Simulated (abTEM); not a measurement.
# KCoF₃ along [001]: contrast against defocus

KCoF₃ (space group Pm3̄m, No. 221), with a = 4.084 Å. Simulated picture (abTEM, multislice) for a parallel beam of 100 keV electrons through 12 Å of crystal, with a spherical aberration of −15 µm and a 35 mrad aperture. Underfocus counts as positive. On the right, the intensity at the marked columns in five pictures at separate settings of the focus.

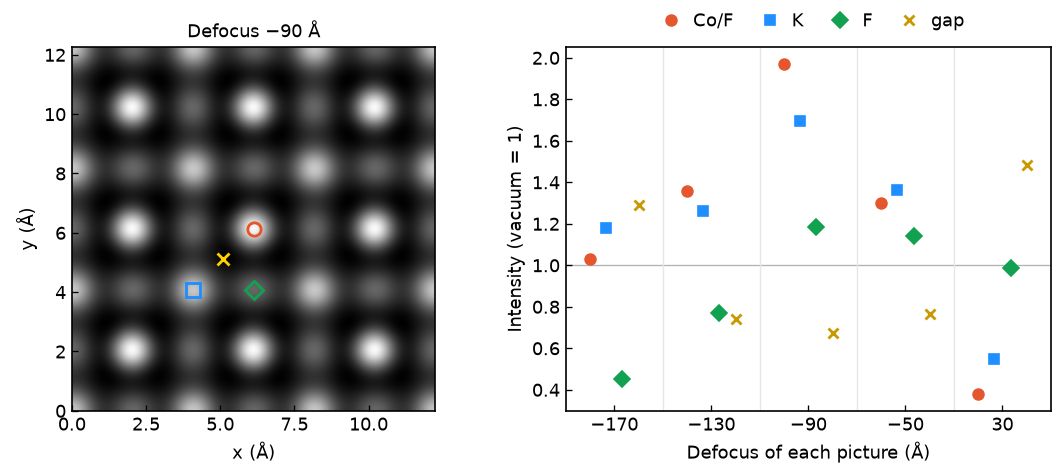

The Co/F column is dark at a defocus of 30 Å (0.38 of the vacuum level) and bright at −90 Å (1.97). Whether atoms look dark or bright is a matter of focus, which is why such pictures are read beside a simulation. In the picture shown, the darkest of these places is the gap between the columns (0.67) and the brightest the Co/F column (1.97).

Cost of the run (abTEM, HRTEM image, KCoF3): 3.9 s of wall time on 1 thread of Intel Xeon Platinum 8581C at 2.10GHz (Emerald Rapids), shared host.
